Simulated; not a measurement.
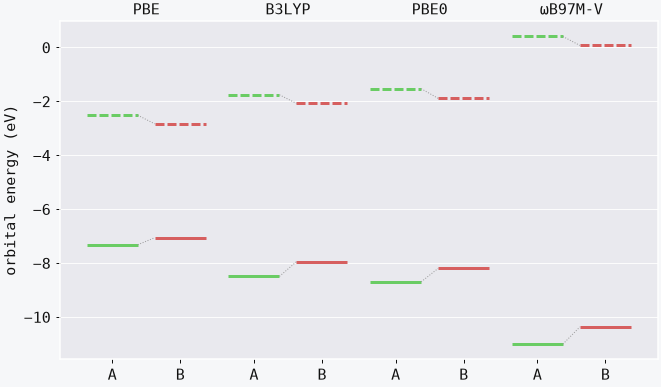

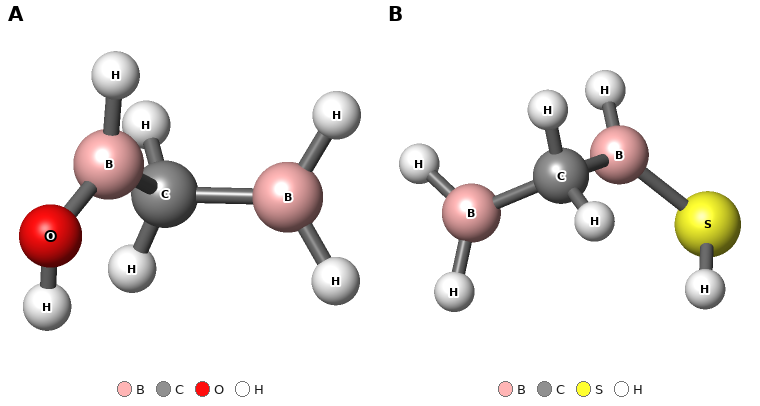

One change: A, CH₆B₂O (SMILES BCBO), becomes B, CH₆B₂S (SMILES BCBS). OH on B is replaced by SH. HOMO (solid) and LUMO (dashed) computed in def2-TZVPP at PBE0-D4/def2-TZVP geometries, both minima by their frequencies, gas phase. Empty levels above zero depend strongly on the basis.

Question: What does the change do to HOMO and LUMO?

Answer: PBE: the HOMO rises by 0.26 eV, the LUMO falls by 0.32 eV, and the separation goes from 4.81 to 4.22 eV. B3LYP: the HOMO rises by 0.55 eV, the LUMO falls by 0.32 eV, and the separation goes from 6.74 to 5.87 eV. PBE0: the HOMO rises by 0.50 eV, the LUMO falls by 0.36 eV, and the separation goes from 7.17 to 6.31 eV. ωB97M-V: the HOMO rises by 0.64 eV, the LUMO falls by 0.33 eV, and the separation goes from 11.41 to 10.44 eV.

Question: Do the functionals agree on the effect?

Answer: They agree on the direction for both levels; the HOMO shift lies between 0.26 and 0.64 eV and the LUMO shift between −0.36 and −0.32 eV, while the separations themselves differ by up to 6.6 eV between functionals.

Note: one conformer of each flexible molecule.
